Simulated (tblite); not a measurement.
**Geometry relaxation of C5H10SSi**

C5H10SSi, computed with GFN2-xTB geometry optimisation, gas phase (tblite 0.8.0).

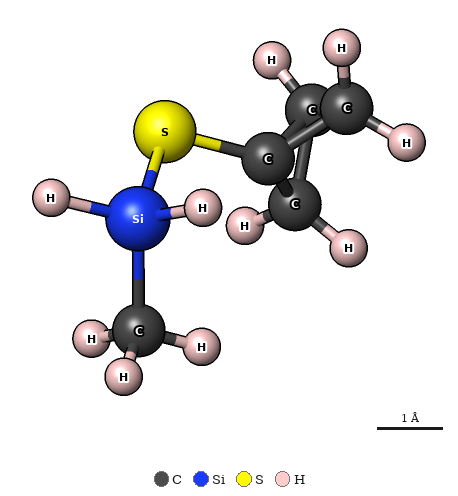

The input geometry (ball-and-stick view, seen at a tilt).

**Input file**
```
{"job": {"kind": "relax", "xc": "GFN2-xTB", "basis": "xTB"}, "charge": 0, "multiplicity": 1}
C      2.423500    -0.735100     0.694000
Si     1.778600     1.003700     0.747500
S     -0.320300     0.963400     1.141900
C     -0.947100     0.179100    -0.246800
C     -1.739500     0.774500    -1.327100
C     -2.460300    -0.066200    -0.342100
C     -1.496300    -1.199500    -0.302600
H      1.946900    -1.299000    -0.104800
H      3.499800    -0.752600     0.518800
H      2.222400    -1.261700     1.639100
H      2.447300     1.757800     1.841900
H      2.017300     1.686900    -0.533500
H     -1.928400     1.846700    -1.306800
H     -1.605000     0.394900    -2.345200
H     -3.021700     0.314800     0.503200
H     -1.481500    -1.812300     0.610000
H     -1.342800    -1.783400    -1.197400
```

The first line tells a small driver script what to run in tblite; the rest is the geometry in Å.

Hardware: 1 CPU thread, shared host.

Launch command:
```bash
OMP_NUM_THREADS=1 python <driver script> task.json out
```

**Log**
```
step      E/eV     max force
  0    -563.57141    1.588
  1    -563.65858    0.861
  2    -563.68903    0.497
  3    -563.70610    0.448
  4    -563.72141    0.392
  5    -563.73893    0.380
  6    -563.75870    0.368
  7    -563.77340    0.264
  8    -563.78186    0.235
  9    -563.78857    0.224
 10    -563.79725    0.279
 11    -563.80706    0.275
 12    -563.81544    0.215
 13    -563.82083    0.174
 14    -563.82531    0.169
 15    -563.83000    0.195
 16    -563.83426    0.188
 17    -563.83772    0.121
 18    -563.84052    0.145
 19    -563.84317    0.137
 20    -563.84599    0.159
 21    -563.84829    0.133
 22    -563.84964    0.090
 23    -563.85050    0.083
 24    -563.85121    0.078
 25    -563.85219    0.088
 26    -563.85305    0.120
 27    -563.85426    0.116
 28    -563.85555    0.096
 29    -563.85684    0.096
 30    -563.85788    0.101
 31    -563.85881    0.109
 32    -563.85971    0.081
 33    -563.86051    0.058
 34    -563.86114    0.050
 35    -563.86171    0.059
 36    -563.86237    0.077
 37    -563.86314    0.082
 38    -563.86396    0.067
 39    -563.86470    0.060
 40    -563.86537    0.073
 41    -563.86595    0.084
 42    -563.86640    0.061
 43    -563.86672    0.037
 44    -563.86698    0.037
 45    -563.86728    0.039
 46    -563.86758    0.045
 47    -563.86786    0.042
 48    -563.86815    0.046
 49    -563.86852    0.056
 50    -563.86904    0.057
 51    -563.86965    0.059
 52    -563.87015    0.045
 53    -563.87046    0.042
 54    -563.87067    0.039
 55    -563.87089    0.033
 56    -563.87112    0.034
 57    -563.87136    0.034
 58    -563.87159    0.037
 59    -563.87180    0.035
 60    -563.87195    0.024
 61    -563.87205    0.024
 62    -563.87211    0.021
 63    -563.87218    0.023
 64    -563.87227    0.022
 65    -563.87235    0.020
 66    -563.87240    0.013
 67    -563.87243    0.012
 68    -563.87246    0.010
```

**Trajectory as extended XYZ (Å, eV, eV/Å), 13 of the 69 frames kept, from step=0 to step=68**
```
17
Properties=species:S:1:pos:R:3:forces:R:3 step=0 energy=-563.57141
C     2.4235   -0.7351    0.6940    0.2790  -0.9130   0.1940
Si    1.7786    1.0037    0.7475    0.5830   1.0800   0.1100
S    -0.3203    0.9634    1.1419    0.4290   0.8340   1.2820
C    -0.9471    0.1791   -0.2468    0.4980  -0.6270  -0.2720
C    -1.7395    0.7745   -1.3271   -0.4000   0.5650  -1.1380
C    -2.4603   -0.0662   -0.3421   -0.4260   0.1720   0.6460
C    -1.4963   -1.1995   -0.3026   -0.2290  -0.6180   0.4700
H     1.9469   -1.2990   -0.1048    0.0390  -0.0960   0.0220
H     3.4998   -0.7526    0.5188   -0.1690  -0.0480   0.0460
H     2.2224   -1.2617    1.6391    0.1140   0.1310  -0.3550
H     2.4473    1.7578    1.8419   -0.4280  -0.2130  -0.3190
H     2.0173    1.6869   -0.5335   -0.1310  -0.0690   0.1190
H    -1.9284    1.8467   -1.3068    0.0960  -0.1280   0.0350
H    -1.6050    0.3949   -2.3452   -0.0510   0.0090   0.2640
H    -3.0217    0.3148    0.5032   -0.2910  -0.3680  -0.5500
H    -1.4815   -1.8123    0.6100    0.0950   0.3120  -0.3490
H    -1.3428   -1.7834   -1.1974   -0.0080  -0.0240  -0.2040
17
Properties=species:S:1:pos:R:3:forces:R:3 step=6 energy=-563.75870
C     2.4331   -0.7564    0.6862    0.1250  -0.2120   0.0440
Si    1.8363    1.0312    0.7404   -0.0240   0.1380   0.0460
S    -0.2633    1.0362    1.2070   -0.0330  -0.1480  -0.2970
C    -0.9235    0.1864   -0.2143   -0.3490  -0.0210   0.0330
C    -1.7452    0.7772   -1.3347    0.1960   0.1150  -0.0590
C    -2.4284   -0.0458   -0.3102   -0.2180   0.0300   0.1070
C    -1.5093   -1.2065   -0.2996    0.3210   0.0420   0.1750
H     1.9519   -1.3269   -0.1061    0.0250   0.0510   0.0120
H     3.5060   -0.7847    0.5209    0.0080  -0.0670  -0.0480
H     2.2348   -1.2743    1.6246   -0.0120   0.0610  -0.0570
H     2.4107    1.7773    1.8566   -0.0070  -0.0150  -0.0810
H     1.9957    1.6992   -0.5498    0.0170  -0.0100   0.0290
H    -1.9164    1.8474   -1.3105    0.0080  -0.0270  -0.0200
H    -1.6219    0.3797   -2.3431    0.0670   0.0120   0.2200
H    -3.1378    0.2568    0.4315   -0.1400  -0.0900  -0.1350
H    -1.4698   -1.8046    0.6049   -0.0250  -0.0160  -0.0770
H    -1.3600   -1.7803   -1.2137    0.0400   0.1580   0.1080
17
Properties=species:S:1:pos:R:3:forces:R:3 step=11 energy=-563.80706
C     2.4576   -0.7721    0.6812   -0.0230   0.1030  -0.0400
Si    1.8676    1.0335    0.7315   -0.0910  -0.2460  -0.0830
S    -0.2361    1.0503    1.1868    0.0110   0.0950   0.2270
C    -0.9765    0.2108   -0.1682    0.0480   0.1120   0.1030
C    -1.7389    0.7868   -1.3194   -0.1180  -0.0710   0.0390
C    -2.4521   -0.0436   -0.3004   -0.0380  -0.0170  -0.0130
C    -1.4874   -1.1881   -0.2746   -0.2600  -0.0060  -0.0850
H     1.9599   -1.3302   -0.1093    0.0050   0.0310  -0.0040
H     3.5272   -0.8291    0.5062    0.0100  -0.0260   0.0130
H     2.2373   -1.2756    1.6196    0.0370   0.0080   0.0040
H     2.3969    1.7915    1.8487    0.1020   0.0500   0.0470
H     1.9966    1.7049   -0.5536    0.1000   0.0210  -0.0800
H    -1.9050    1.8562   -1.3174   -0.0570  -0.0080   0.0090
H    -1.5953    0.3638   -2.3050    0.1250  -0.0090  -0.1030
H    -3.2574    0.2002    0.3568   -0.0270  -0.0110  -0.0250
H    -1.4614   -1.8146    0.6055   -0.0040   0.0200   0.0870
H    -1.3400   -1.7327   -1.1982    0.1810  -0.0450  -0.0960
17
Properties=species:S:1:pos:R:3:forces:R:3 step=17 energy=-563.83772
C     2.4718   -0.7777    0.6708   -0.0530   0.0310  -0.0030
Si    1.8637    1.0182    0.7156    0.0450   0.0600   0.0020
S    -0.2359    1.0707    1.2285    0.0030  -0.0120   0.0080
C    -1.0345    0.2387   -0.1061    0.0990   0.0030  -0.0520
C    -1.7468    0.7845   -1.3071   -0.0090   0.0380   0.0430
C    -2.4844   -0.0459   -0.3029    0.0250  -0.0660  -0.0890
C    -1.5043   -1.1771   -0.2674    0.0960   0.0380   0.0630
H     1.9653   -1.3275   -0.1183    0.0060  -0.0610  -0.0030
H     3.5414   -0.8577    0.4991   -0.0360   0.0900  -0.0210
H     2.2530   -1.2727    1.6137   -0.0140  -0.0400  -0.0020
H     2.4191    1.7913    1.8224    0.0130  -0.0510  -0.0570
H     2.0350    1.6997   -0.5682   -0.0220  -0.0650   0.0320
H    -1.9329    1.8488   -1.3224   -0.0720   0.0600  -0.0140
H    -1.5317    0.3615   -2.2848    0.0260   0.0080   0.0600
H    -3.3444    0.1603    0.2959   -0.0130  -0.0250  -0.0670
H    -1.4754   -1.8040    0.6134   -0.0750  -0.0500   0.0150
H    -1.2660   -1.6991   -1.1922   -0.0180   0.0420   0.0840
17
Properties=species:S:1:pos:R:3:forces:R:3 step=23 energy=-563.85050
C     2.4606   -0.7803    0.6636    0.0010  -0.0330   0.0040
Si    1.8578    1.0143    0.7094    0.0000   0.0390   0.0180
S    -0.2347    1.0819    1.2562   -0.0350   0.0150  -0.0410
C    -1.0433    0.2595   -0.0792   -0.0470  -0.0280   0.0240
C    -1.7436    0.7957   -1.2955    0.0480  -0.0040  -0.0090
C    -2.4834   -0.0536   -0.3151   -0.0590   0.0370   0.0460
C    -1.4890   -1.1657   -0.2492    0.0200  -0.0030  -0.0050
H     1.9688   -1.3468   -0.1226   -0.0210  -0.0100  -0.0190
H     3.5306   -0.8332    0.4894    0.0100   0.0300  -0.0230
H     2.2573   -1.2831    1.6055   -0.0210  -0.0120   0.0170
H     2.4458    1.7811    1.8020   -0.0020  -0.0290  -0.0290
H     2.0454    1.6782   -0.5799   -0.0680  -0.0320   0.0130
H    -1.9767    1.8527   -1.3258    0.0360  -0.0150   0.0250
H    -1.4891    0.3708   -2.2614    0.0240   0.0350  -0.0280
H    -3.3805    0.1279    0.2369    0.0370  -0.0160  -0.0130
H    -1.5082   -1.8062    0.6242    0.0470   0.0470  -0.0030
H    -1.2250   -1.6811   -1.1683    0.0300  -0.0180   0.0220
17
Properties=species:S:1:pos:R:3:forces:R:3 step=28 energy=-563.85555
C     2.4506   -0.7877    0.6606   -0.0160   0.0320  -0.0150
Si    1.8474    1.0079    0.7108   -0.0780  -0.0550  -0.0110
S    -0.2440    1.0993    1.2587   -0.0120   0.0260   0.0630
C    -1.0531    0.2653   -0.0655    0.0390   0.0450  -0.0260
C    -1.7323    0.7993   -1.2926   -0.0280   0.0020   0.0030
C    -2.4842   -0.0548   -0.3214    0.0250  -0.0490  -0.0420
C    -1.4812   -1.1614   -0.2413    0.0270   0.0010   0.0080
H     1.9639   -1.3582   -0.1276    0.0080   0.0220   0.0180
H     3.5216   -0.8079    0.4759   -0.0420  -0.0790   0.0330
H     2.2517   -1.2933    1.6038    0.0540   0.0040  -0.0470
H     2.4607    1.7685    1.7887    0.0020   0.0170   0.0220
H     2.0140    1.6554   -0.5853   -0.0360   0.0170  -0.0490
H    -1.9756    1.8536   -1.3146    0.0440   0.0210   0.0030
H    -1.4592    0.3903   -2.2609   -0.0030  -0.0060   0.0160
H    -3.3928    0.1104    0.2137   -0.0070   0.0170   0.0010
H    -1.5004   -1.7928    0.6366    0.0140  -0.0100   0.0410
H    -1.1940   -1.6820   -1.1493    0.0070  -0.0040  -0.0200
17
Properties=species:S:1:pos:R:3:forces:R:3 step=34 energy=-563.86114
C     2.4354   -0.7903    0.6536    0.0050  -0.0090   0.0020
Si    1.8178    1.0014    0.7094    0.0290  -0.0110  -0.0120
S    -0.2657    1.1216    1.2770    0.0150  -0.0280   0.0240
C    -1.0523    0.2777   -0.0559    0.0290  -0.0100   0.0050
C    -1.7215    0.8058   -1.2900    0.0410  -0.0060   0.0200
C    -2.4755   -0.0616   -0.3308    0.0170   0.0050  -0.0260
C    -1.4587   -1.1559   -0.2294   -0.0170   0.0190  -0.0090
H     1.9538   -1.3651   -0.1330   -0.0270   0.0110  -0.0020
H     3.5053   -0.8109    0.4694    0.0060   0.0010  -0.0290
H     2.2590   -1.3061    1.5938   -0.0420   0.0050   0.0170
H     2.4657    1.7569    1.7748   -0.0370   0.0080  -0.0270
H     1.9561    1.6346   -0.6011   -0.0300  -0.0020   0.0200
H    -1.9570    1.8628   -1.3028   -0.0250  -0.0220  -0.0240
H    -1.4326    0.4063   -2.2575    0.0050  -0.0100   0.0190
H    -3.3956    0.0964    0.1865    0.0010   0.0070   0.0220
H    -1.4807   -1.7780    0.6576    0.0050   0.0110  -0.0310
H    -1.1606   -1.6835   -1.1315    0.0260   0.0300   0.0300
17
Properties=species:S:1:pos:R:3:forces:R:3 step=40 energy=-563.86537
C     2.4215   -0.7991    0.6463   -0.0270   0.0020  -0.0110
Si    1.7965    0.9882    0.7031    0.0270   0.0670   0.0090
S    -0.2725    1.1197    1.3126   -0.0060  -0.0300  -0.0100
C    -1.0461    0.2919   -0.0364   -0.0360  -0.0020   0.0160
C    -1.6966    0.8129   -1.2821   -0.0320  -0.0050  -0.0220
C    -2.4617   -0.0611   -0.3398    0.0010   0.0000   0.0510
C    -1.4370   -1.1435   -0.2187    0.0380  -0.0190   0.0060
H     1.9284   -1.3663   -0.1380   -0.0220  -0.0380  -0.0100
H     3.4893   -0.8221    0.4493   -0.0150   0.0010  -0.0010
H     2.2460   -1.3127    1.5880   -0.0090  -0.0070   0.0010
H     2.4530    1.7581    1.7489    0.0190   0.0290   0.0050
H     1.8881    1.6178   -0.6125   -0.0070  -0.0080   0.0050
H    -1.9561    1.8630   -1.3083    0.0160   0.0250  -0.0030
H    -1.3948    0.4104   -2.2434    0.0510  -0.0070  -0.0150
H    -3.3919    0.0862    0.1635    0.0110   0.0090   0.0070
H    -1.4661   -1.7642    0.6676   -0.0080  -0.0190   0.0090
H    -1.1069   -1.6671   -1.1100    0.0000  -0.0010  -0.0350
17
Properties=species:S:1:pos:R:3:forces:R:3 step=45 energy=-563.86728
C     2.4076   -0.8013    0.6408   -0.0110   0.0090   0.0020
Si    1.7930    0.9926    0.7034   -0.0270  -0.0270   0.0060
S    -0.2742    1.1115    1.3268    0.0130   0.0210   0.0120
C    -1.0455    0.2960   -0.0287    0.0210  -0.0060   0.0020
C    -1.6897    0.8134   -1.2810    0.0290   0.0000   0.0200
C    -2.4545   -0.0627   -0.3379   -0.0070  -0.0030  -0.0270
C    -1.4243   -1.1419   -0.2153   -0.0240   0.0000  -0.0060
H     1.9108   -1.3733   -0.1397   -0.0110   0.0230   0.0150
H     3.4752   -0.8262    0.4398   -0.0240  -0.0110  -0.0020
H     2.2356   -1.3147    1.5842   -0.0030   0.0150  -0.0130
H     2.4536    1.7698    1.7411    0.0260   0.0170  -0.0050
H     1.8573    1.6114   -0.6174    0.0150   0.0140  -0.0110
H    -1.9500    1.8643   -1.3123    0.0140  -0.0190   0.0070
H    -1.3691    0.4111   -2.2377   -0.0040   0.0000   0.0200
H    -3.3864    0.0857    0.1615   -0.0040  -0.0130  -0.0010
H    -1.4591   -1.7639    0.6703    0.0140  -0.0140  -0.0120
H    -1.0873   -1.6599   -1.1080   -0.0170  -0.0040  -0.0070
17
Properties=species:S:1:pos:R:3:forces:R:3 step=51 energy=-563.86965
C     2.3828   -0.7969    0.6368    0.0050  -0.0130   0.0080
Si    1.7850    1.0009    0.7051    0.0430   0.0330  -0.0230
S    -0.2740    1.1104    1.3467   -0.0360  -0.0160  -0.0160
C    -1.0367    0.2904   -0.0140   -0.0020  -0.0070  -0.0120
C    -1.6667    0.8121   -1.2703   -0.0280  -0.0160  -0.0100
C    -2.4445   -0.0647   -0.3378    0.0350  -0.0120   0.0360
C    -1.4167   -1.1461   -0.2167    0.0270  -0.0070  -0.0010
H     1.8716   -1.3651   -0.1358   -0.0370   0.0180  -0.0150
H     3.4465   -0.8404    0.4251    0.0160   0.0170  -0.0120
H     2.2150   -1.3079    1.5809   -0.0160  -0.0030   0.0370
H     2.4684    1.7935    1.7199   -0.0110  -0.0310  -0.0230
H     1.8361    1.6144   -0.6204    0.0060   0.0030   0.0080
H    -1.9275    1.8618   -1.3095    0.0190   0.0070   0.0270
H    -1.3396    0.4050   -2.2225    0.0040   0.0110   0.0000
H    -3.3787    0.0786    0.1587   -0.0080   0.0080  -0.0150
H    -1.4445   -1.7793    0.6613   -0.0330   0.0000  -0.0140
H    -1.0837   -1.6547   -1.1174    0.0170   0.0080   0.0260
17
Properties=species:S:1:pos:R:3:forces:R:3 step=57 energy=-563.87136
C     2.3614   -0.7956    0.6349   -0.0070   0.0190  -0.0060
Si    1.7787    1.0068    0.6997    0.0070   0.0210  -0.0090
S    -0.2773    1.1100    1.3605    0.0220   0.0030  -0.0050
C    -1.0301    0.2870   -0.0020   -0.0140  -0.0120   0.0250
C    -1.6522    0.8095   -1.2616    0.0270   0.0200   0.0020
C    -2.4335   -0.0702   -0.3362   -0.0080   0.0020  -0.0250
C    -1.4038   -1.1492   -0.2136   -0.0100  -0.0170   0.0050
H     1.8309   -1.3526   -0.1337    0.0010  -0.0130   0.0110
H     3.4226   -0.8453    0.4095   -0.0090  -0.0160  -0.0060
H     2.1974   -1.3028    1.5828   -0.0010   0.0070  -0.0080
H     2.4825    1.7997    1.6972   -0.0080  -0.0050   0.0120
H     1.8175    1.6157   -0.6283    0.0000   0.0010   0.0040
H    -1.9071    1.8601   -1.2955   -0.0120   0.0280   0.0090
H    -1.3112    0.4091   -2.2107   -0.0100  -0.0070  -0.0290
H    -3.3771    0.0700    0.1435    0.0110  -0.0080   0.0020
H    -1.4456   -1.7901    0.6571   -0.0020  -0.0090   0.0230
H    -1.0601   -1.6500   -1.1135    0.0140  -0.0140  -0.0040
17
Properties=species:S:1:pos:R:3:forces:R:3 step=62 energy=-563.87211
C     2.3504   -0.7919    0.6327    0.0040  -0.0060  -0.0070
Si    1.7797    1.0143    0.6949   -0.0080  -0.0120   0.0060
S    -0.2736    1.1089    1.3637   -0.0030   0.0020   0.0040
C    -1.0274    0.2815    0.0040    0.0060   0.0060  -0.0080
C    -1.6416    0.8104   -1.2577   -0.0090  -0.0040   0.0000
C    -2.4286   -0.0728   -0.3397   -0.0010  -0.0040   0.0010
C    -1.4006   -1.1543   -0.2123    0.0070   0.0050   0.0000
H     1.8106   -1.3489   -0.1293   -0.0010  -0.0060   0.0010
H     3.4094   -0.8527    0.4014    0.0020  -0.0100  -0.0130
H     2.1887   -1.2963    1.5825   -0.0050   0.0200   0.0010
H     2.4859    1.8024    1.6938   -0.0030   0.0040   0.0080
H     1.8104    1.6206   -0.6338    0.0080   0.0090  -0.0010
H    -1.8967    1.8623   -1.2852    0.0030  -0.0100  -0.0010
H    -1.3048    0.4123   -2.2104    0.0080   0.0140   0.0080
H    -3.3731    0.0656    0.1384    0.0000  -0.0040  -0.0020
H    -1.4485   -1.7968    0.6577   -0.0020   0.0090  -0.0020
H    -1.0473   -1.6526   -1.1105   -0.0070  -0.0140   0.0050
17
Properties=species:S:1:pos:R:3:forces:R:3 step=68 energy=-563.87246
C     2.3469   -0.7907    0.6290   -0.0030  -0.0020   0.0010
Si    1.7803    1.0168    0.6934    0.0070   0.0020  -0.0030
S    -0.2724    1.1082    1.3647   -0.0050  -0.0050  -0.0050
C    -1.0247    0.2794    0.0045   -0.0050   0.0000  -0.0040
C    -1.6388    0.8101   -1.2562    0.0020   0.0000  -0.0050
C    -2.4262   -0.0749   -0.3407    0.0090   0.0000  -0.0040
C    -1.3984   -1.1562   -0.2122   -0.0030  -0.0030   0.0010
H     1.8010   -1.3501   -0.1268   -0.0080   0.0010   0.0000
H     3.4045   -0.8607    0.3933   -0.0040   0.0040  -0.0020
H     2.1840   -1.2858    1.5833    0.0080  -0.0050   0.0020
H     2.4846    1.8041    1.6954   -0.0050  -0.0070  -0.0020
H     1.8136    1.6273   -0.6336    0.0040   0.0060   0.0040
H    -1.8932    1.8620   -1.2808   -0.0040   0.0000   0.0000
H    -1.3000    0.4169   -2.2099    0.0050  -0.0020   0.0030
H    -3.3713    0.0621    0.1364   -0.0030   0.0010   0.0010
H    -1.4507   -1.7973    0.6586    0.0070   0.0030   0.0070
H    -1.0461   -1.6592   -1.1082   -0.0020   0.0070   0.0050
```

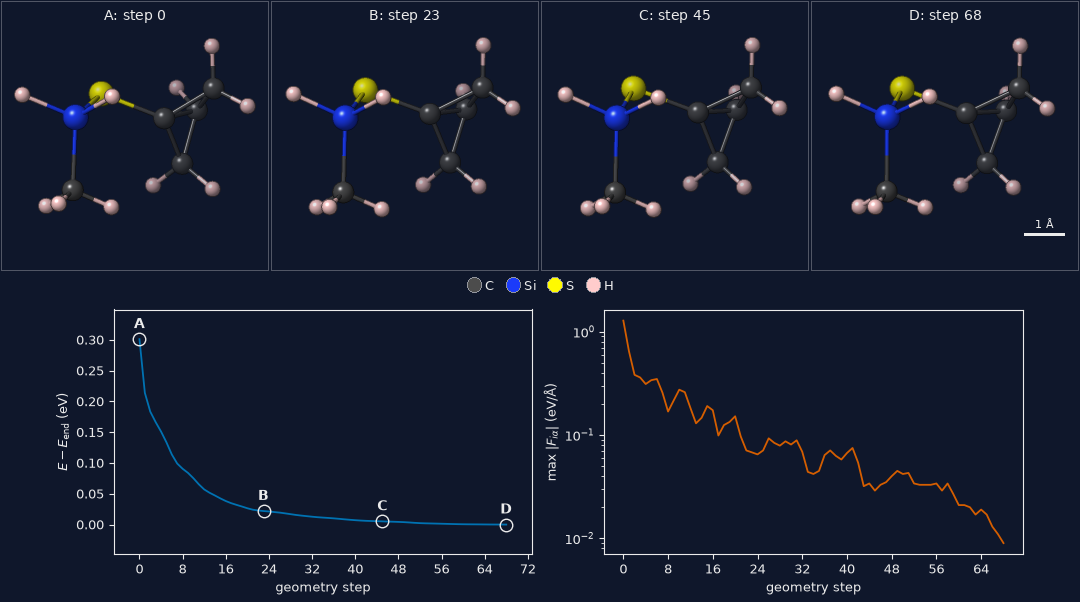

Frames of the relaxation (ball-and-stick view, seen at a tilt) above the curves, on which the letters mark them (steps are counted from 0).

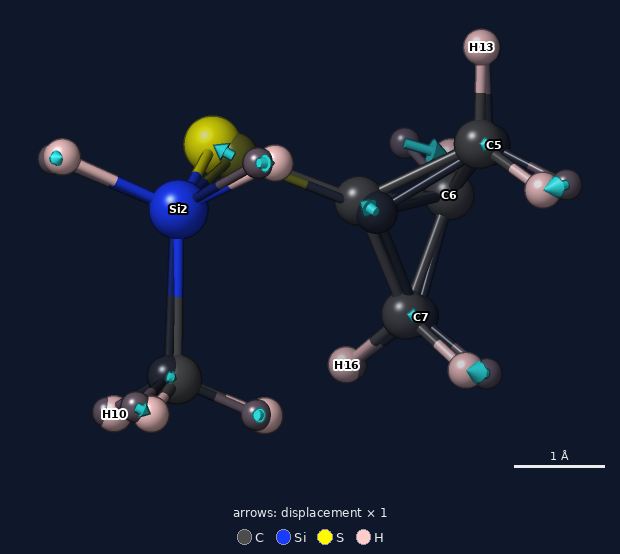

Start (faint) and end (solid) with the displacements as teal arrows, at true length (ball-and-stick view, seen at a tilt). The two geometries are laid on each other by the best rigid fit. The energy falls by 0.301 eV in 68 geometry steps. Largest force component: 1.3 eV/Å at the start, 0.009 eV/Å at the end. The atom that moves furthest after the best rigid fit is H15 (0.57 Å). Largest moves by element: H 0.57 Å, C 0.28 Å, S 0.27 Å, Si 0.05 Å. Among the contacts that change: C4–C6 1.536 → 1.486 Å, S3–C4 1.714 → 1.762 Å, C1–Si2 1.855 → 1.895 Å, C4–C5 1.466 → 1.499 Å. Among the angles that change: C4–C6–H15 113.9° → 134.5°, S3–C4–C6 118.9° → 134.0°, C5–C6–H15 124.8° → 131.5°. (Atoms are counted from 1 in the order of the input.)

**Summary**

| quantity | value |
| --- | --- |
| outcome | converged |
| total energy | −563.8725 eV |
| wall time | 2.6 s |
| peak memory | 0.18 GiB |

Hardware: one thread of Intel Xeon at 2.5 GHz. The machine was shared with other jobs.
